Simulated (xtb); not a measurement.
# C2H6BClO (SMILES COCBCl) at GFN1-xTB, part 2 of 2

xtb 6.7.1 later snapshot. The steps go on from the part before.

## Step 3: The doublet cation

The input, xtb.inp:

```
$cube
   step=0.4
$write
   density=true
   spin density=true
$end
```

The input, struc.xyz:

```xyz
11

C     -1.43736000     0.24826000    -0.66119000
O     -0.50610000    -0.80026000    -0.67487000
C      0.80064000    -0.39868000    -0.28158000
B      0.99971000    -0.06505000     1.25968000
Cl     2.48155000     0.56122000     1.77302000
H     -1.14807000     1.04449000    -1.35992000
H     -1.54168000     0.68388000     0.33901000
H     -2.38776000    -0.17857000    -0.97426000
H      1.13608000     0.42723000    -0.93315000
H      1.43718000    -1.25375000    -0.54446000
H      0.16582000    -0.26877000     2.05773000
```

The run is started by

```bash
$ xtb struc.xyz -c 1 --uhf 1 --gfn 1 -I xtb.inp --parallel 1 > xtb.out 2> xtb.err
```

The program printed:

```text
* xtb version 6.7.1
   ID    Z sym.   atoms
    1    6 C      1, 3
    2    8 O      2
    3    5 B      4
    4   17 Cl     5
    5    1 H      6-11

           -------------------------------------------------
          |                Calculation Setup                |
           -------------------------------------------------

          program call               : xtb struc.xyz -c 1 --uhf 1 --gfn 1 -I xtb.inp --parallel 1
          coordinate file            : struc.xyz
          omp threads                :                     1

           -------------------------------------------------
          |                 G F N 1 - x T B                 |
           -------------------------------------------------

      * Hamiltonian:
        H0-scaling (s, p, d)           1.850000    2.250000    2.000000
        zeta-weighting                 0.000000
      * Dispersion:
        s8                             2.400000
        a1                             0.630000
        a2                             5.000000
        s9                             0.000000
      * Repulsion:
        kExp                           1.500000
        rExp                           1.000000
      * Coulomb:
        alpha                          2.000000
        third order                    atomic
        anisotropic                    false
      * Halogen bond correction:
        rad-scale                      1.300000
        damping                        0.440000

          ...................................................
          :                      SETUP                      :
          :.................................................:
          :  # basis functions                  38          :
          :  # atomic orbitals                  37          :
          :  # shells                           23          :
          :  # electrons                        29          :
          :  # halogen bonds                     1          :
          :  max. iterations                   250          :
          :  Hamiltonian                  GFN1-xTB          :
          :  restarted?                      false          :
          :  GBSA solvation                  false          :
          :  PC potential                    false          :
          :  electronic temp.          300.0000000     K    :
          :  accuracy                    1.0000000          :
          :  -> integral cutoff          0.2500000E+02      :
          :  -> integral neglect         0.1000000E-07      :
          :  -> SCF convergence          0.1000000E-05 Eh   :
          :  -> wf. convergence          0.2000000E-04 e    :
          :  Broyden damping             0.4000000          :
          :  net charge                          1          :
          :  unpaired electrons                  1          :
          ...................................................

 iter      E             dE          RMSdq      gap      omega  full diag
   1    -17.3547184 -0.173547E+02  0.733E+00    4.67       0.0  T
   2    -17.4038564 -0.491380E-01  0.414E+00    3.99       1.0  T
   3    -17.3708690  0.329874E-01  0.311E+00    4.13       1.0  T
   4    -17.4359950 -0.651260E-01  0.423E-01    4.05       1.0  T
   5    -17.4369184 -0.923454E-03  0.114E-01    4.07       1.0  T
   6    -17.4369803 -0.618575E-04  0.410E-02    4.12       1.0  T
   7    -17.4370101 -0.298567E-04  0.931E-03    4.10       3.2  T
   8    -17.4370111 -0.942736E-06  0.475E-03    4.10       6.3  T
   9    -17.4370112 -0.913468E-07  0.909E-04    4.10      33.2  T
  10    -17.4370112 -0.137381E-07  0.214E-04    4.10     140.8  T
  11    -17.4370112 -0.238348E-09  0.100E-04    4.10     301.5  T
  12    -17.4370112 -0.121702E-09  0.110E-05    4.10    2740.1  T

   *** convergence criteria satisfied after 12 iterations ***

         #    Occupation            Energy/Eh            Energy/eV
      -------------------------------------------------------------
         1        2.0000           -1.1573098             -31.4920
       ...           ...                  ...                  ...
         9        2.0000           -0.7229596             -19.6727
        10        2.0000           -0.7168662             -19.5069
        11        2.0000           -0.7090116             -19.2932
        12        2.0000           -0.6923381             -18.8395
        13        2.0000           -0.6881873             -18.7265
        14        2.0000           -0.6694956             -18.2179
        15        1.0000           -0.6397036             -17.4072 (HOMO)
        16                         -0.4888584             -13.3025 (LUMO)
        17                         -0.3577408              -9.7346
        18                         -0.3247458              -8.8368
        19                         -0.3152514              -8.5784
        20                         -0.2899583              -7.8902
       ...                                ...                  ...
        37                          0.2900613               7.8930
      -------------------------------------------------------------
                  HL-Gap            0.1508453 Eh            4.1047 eV
             Fermi-level           -0.6094403 Eh          -16.5837 eV

 SCC (total)                   0 d,  0 h,  0 min,  0.013 sec
 SCC setup                      ...        0 min,  0.000 sec (  0.999%)
 Dispersion                     ...        0 min,  0.000 sec (  0.414%)
 classical contributions        ...        0 min,  0.000 sec (  0.139%)
 integral evaluation            ...        0 min,  0.003 sec ( 20.332%)
 iterations                     ...        0 min,  0.005 sec ( 36.185%)
 molecular gradient             ...        0 min,  0.005 sec ( 40.256%)
 printout                       ...        0 min,  0.000 sec (  1.548%)

         :::::::::::::::::::::::::::::::::::::::::::::::::::::
         ::                     SUMMARY                     ::
         :::::::::::::::::::::::::::::::::::::::::::::::::::::
         :: total energy             -17.298355252801 Eh    ::
         :: gradient norm              0.066527784589 Eh/a0 ::
         :: HOMO-LUMO gap              4.104708652451 eV    ::
         ::.................................................::
         :: SCC energy               -17.437011192886 Eh    ::
         :: -> electrostatic           0.138051058584 Eh    ::
         :: repulsion energy           0.142073159474 Eh    ::
         :: dispersion energy         -0.003417219389 Eh    ::
         :: halogen bond corr.         0.000000000000 Eh    ::
         :: add. restraining           0.000000000000 Eh    ::
         :: total charge               1.000000000000 e     ::
         :::::::::::::::::::::::::::::::::::::::::::::::::::::

           -------------------------------------------------
          |                Property Printout                |
           -------------------------------------------------

    * Orbital Energies and Occupations

         #    Occupation            Energy/Eh            Energy/eV
      -------------------------------------------------------------
         1        2.0000           -1.1573098             -31.4920
       ...           ...                  ...                  ...
         3        2.0000           -0.8978156             -24.4308
         4        2.0000           -0.8512907             -23.1648
         5        2.0000           -0.8217216             -22.3602
         6        2.0000           -0.8066477             -21.9500
         7        2.0000           -0.7874501             -21.4276
         8        2.0000           -0.7726448             -21.0247
         9        2.0000           -0.7229596             -19.6727
        10        2.0000           -0.7168662             -19.5069
        11        2.0000           -0.7090116             -19.2932
        12        2.0000           -0.6923381             -18.8395
        13        2.0000           -0.6881873             -18.7265
        14        2.0000           -0.6694956             -18.2179
        15        1.0000           -0.6397036             -17.4072 (HOMO)
        16                         -0.4888584             -13.3025 (LUMO)
        17                         -0.3577408              -9.7346
        18                         -0.3247458              -8.8368
        19                         -0.3152514              -8.5784
        20                         -0.2899583              -7.8902
        21                         -0.2887134              -7.8563
        22                         -0.2883115              -7.8454
        23                         -0.2845624              -7.7433
        24                         -0.2704270              -7.3587
        25                         -0.2547622              -6.9324
        26                         -0.2404921              -6.5441
       ...                                ...                  ...
        37                          0.2900613               7.8930
      -------------------------------------------------------------
                  HL-Gap            0.1508453 Eh            4.1047 eV
             Fermi-level           -0.6094403 Eh          -16.5837 eV

  Mulliken/CM5 charges         n(s)   n(p)   n(d)
     1      0.17086  0.05130   0.987  2.842  0.000
     2     -0.34006 -0.44188   1.704  4.636  0.000
     3      0.14279  0.12590   1.042  2.815  0.000
     4      0.30926  0.03954   1.023  1.668  0.000
     5      0.21390  0.29499   1.923  4.876 -0.013
     6      0.07941  0.13825   0.921  0.000  0.000
     7      0.07185  0.13243   0.928  0.000  0.000
     8      0.09867  0.15962   0.901  0.000  0.000
     9      0.09551  0.16164   0.904  0.000  0.000
    10      0.11722  0.18583   0.883  0.000  0.000
    11      0.04059  0.15237   0.959  0.000  0.000

Wiberg/Mayer (AO) data.
largest (>0.10) Wiberg bond orders for each atom

 ---------------------------------------------------------------------------
     #   Z sym  total        # sym  WBO       # sym  WBO       # sym  WBO
 ---------------------------------------------------------------------------
     1   6      3.879 --     8      0.971     2      0.966     6      0.936
                             7      0.919
     2   8      2.251 --     3      1.039     1      0.966     5      0.114
     3   6      3.881 --     2      1.039     9      0.924    10      0.923
                             4      0.855
     4   5      3.264 --     5      1.423    11      0.869     3      0.855
     5  17      1.751 --     4      1.423     2      0.114
     6   1      0.997 --     1      0.936
     7   1      1.000 --     1      0.919
     8   1      1.000 --     1      0.971
     9   1      0.999 --     3      0.924
    10   1      0.999 --     3      0.923
    11   1      0.991 --     4      0.869
 ---------------------------------------------------------------------------

Topologies differ in total number of bonds
Writing topology from bond orders to xtbtopo.mol

 dipole moment from electron density (au)
     X       Y       Z
   1.4175   0.7306   1.0484  total (Debye):    4.851

 cube_pthr     :   0.050
 cube_step     :   0.400
 cube_boundoffset     :   3.000
 non-zero P (%):   4.588   nmat:      34
 Grid Boundaries (x y z) :
   7.6894498645518539        4.9738000399048037        6.8885461384152187
  -7.5122124513237027       -5.3692441287428769       -5.5698763513938294
 Total # of points       32448
 writing spindensity.cub
 N    (numint) :  0.685
cpu  time for cube

 cube_pthr     :   0.050
 cube_step     :   0.400
 cube_boundoffset     :   3.000
 non-zero P (%):  22.942   nmat:     170
 Grid Boundaries (x y z) :
   7.6894498645518539        4.9738000399048037        6.8885461384152187
  -7.5122124513237027       -5.3692441287428769       -5.5698763513938294
 Total # of points       32448
 writing density.cub
 N    (numint) : 21.418
cpu  time for cube

           -------------------------------------------------
          | TOTAL ENERGY              -17.298355252801 Eh   |
          | GRADIENT NORM               0.066527784589 Eh/α |
          | HOMO-LUMO GAP               4.104708652451 eV   |
           -------------------------------------------------

------------------------------------------------------------------------
------------------------------------------------------------------------
 total:
 * wall-time:     0 d,  0 h,  0 min,  1.272 sec
 *  cpu-time:     0 d,  0 h,  0 min,  1.272 sec
 * ratio c/w:     1.000 speedup
 SCF:
 * wall-time:     0 d,  0 h,  0 min,  0.013 sec
 *  cpu-time:     0 d,  0 h,  0 min,  0.013 sec
 * ratio c/w:     0.998 speedup
```

Standard error:

```text
normal termination of xtb
```

Wall time 1.3 s (1 thread of Arm Neoverse N1, shared host).

Atomic charges (e):

| atom | Mulliken |
| --- | --- |
| C1 | +0.171 |
| O2 | -0.340 |
| C3 | +0.143 |
| B4 | +0.309 |
| Cl5 | +0.214 |
| H6 | +0.079 |
| H7 | +0.072 |
| H8 | +0.099 |
| H9 | +0.096 |
| H10 | +0.117 |
| H11 | +0.041 |

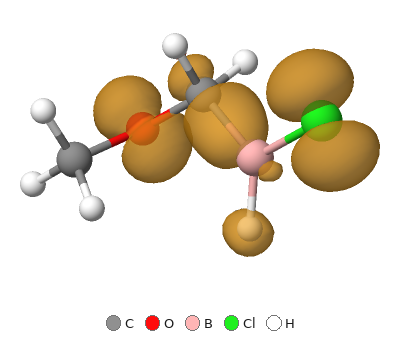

Spin density, surfaces at ±0.03 e/Å³.

## Step 4: Outcome

The summary covers parts 1 to 2.

Level: GFN1-xTB.

```
                                          quantity         value
                    singlet C2H6BClO: total energy  -17.83176 Eh
                   singlet C2H6BClO: dipole moment        1.50 D
                     singlet C2H6BClO: HOMO energy     -11.59 eV
                     singlet C2H6BClO: LUMO energy      -7.45 eV
                   singlet C2H6BClO: HOMO–LUMO gap       4.14 eV
               singlet C2H6BClO: dispersion energy  -8.97 kJ/mol
                      doublet cation: total energy  -17.29836 Eh
       doublet cation: HOMO energy (partly filled)     -17.41 eV
                       doublet cation: LUMO energy     -13.30 eV
                 doublet cation: dispersion energy  -8.97 kJ/mol
vertical ionisation energy (to the doublet cation)     14.515 eV
```

**Reading.** Removing an electron at fixed nuclei costs 14.51 eV (335 kcal/mol). xTB total energies overstate such differences by several eV unless an empirical shift is taken off; none is applied here. Mulliken charges (singlet C2H6BClO) run from -0.46 on O2 to +0.27 on B4. Mulliken charges (doublet cation) run from -0.34 on O2 to +0.31 on B4.
